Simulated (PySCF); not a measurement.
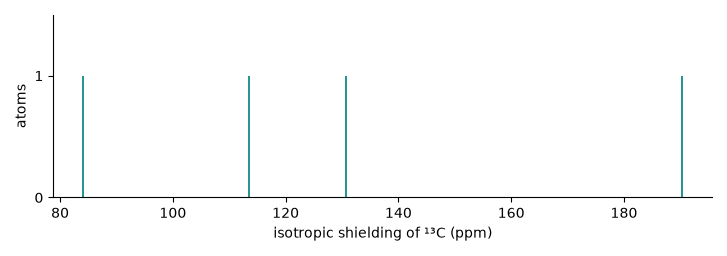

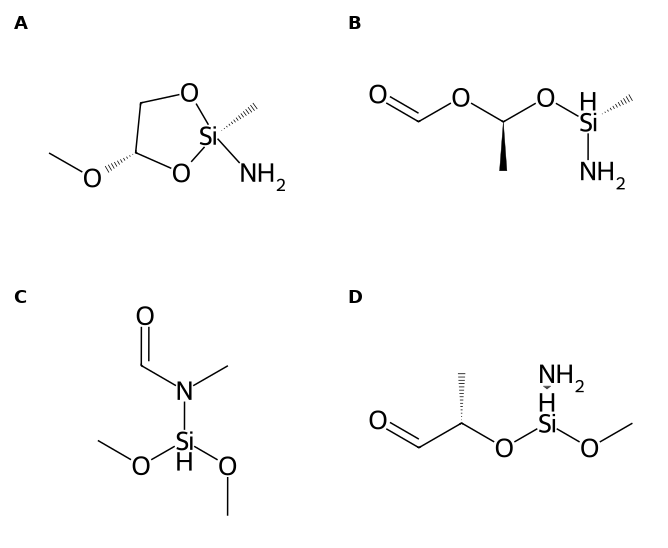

The sticks are computed shieldings of one of the molecules, for one fixed geometry (GFN2-xTB) with near-equal lines merged to their mean. Low shielding means a high chemical shift. Method: GIAO PBE0/pcSseg-1 NMR shielding, non-relativistic, gas phase (PySCF 2.14.0).

Which molecule gives this pattern?

A, `CO[C@@H]1CO[Si@@](C)(N)O1`. Its 4 C atoms give lines at 84.1, 113.6, 130.6, 190.3 ppm.

The geometry is semi-empirical. Around Si such bond lengths and angles can be off by a tenth of an ångström or more and by several degrees, and values that hang on the shape move with them.

Cost: 4 timed runs behind this (PBE0/pcSseg-1 NMR shielding; inputs of 20 atoms) took 46 to 58 s of wall time each, on one thread of Arm Neoverse V1. The hosts were shared with other jobs, which can slow a run.
